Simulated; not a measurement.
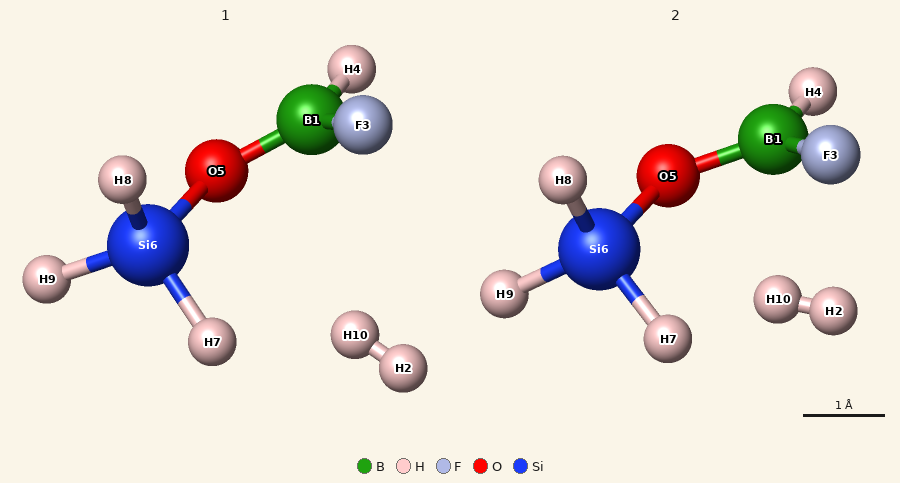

Two geometries of BSiH6OF, drawn at one scale. One is the start of a relaxation, the other its converged end. The picture is a ball-and-stick view, seen at a tilt.

Method: RKS PBE0-D4/6-31G*. Settings: no spin polarisation; force threshold 0.03 eV/Å; at most 50 steps.

### Which one is relaxed?

Structure 1 is the relaxed one. The run was meant to prepare an end point of a later path (reaction) calculation, from a guessed geometry; whether the relaxed structure still is that end point isn't judged here. The largest move after the best rigid fit is that of H2, 0.80 Å. Largest moves by element: H 0.80 Å, F 0.47 Å, B 0.31 Å, O 0.07 Å, Si 0.06 Å. Among the contacts that change: H2–H10 0.709 → 0.744 Å, B1–O5 1.377 → 1.347 Å. Over 15 accepted moves (19 points after the start) the energy falls by 20.2 kJ/mol. The largest force component goes from 1.5 to 0.027 eV/Å. The line search rejected the trial steps at points 11, 13, 15, 18 of the run, counted from 0. The forces were under the threshold at step 9 (counted from 0), but the run went on from there.

Run time: the PBE0-D4/6-31G* relaxation behind this (10 atoms in its input) needed 2 min of wall time on one thread of Arm Neoverse N1, with a peak memory of 0.14 GiB. The host was shared, so the time is rough. The program was a development build.
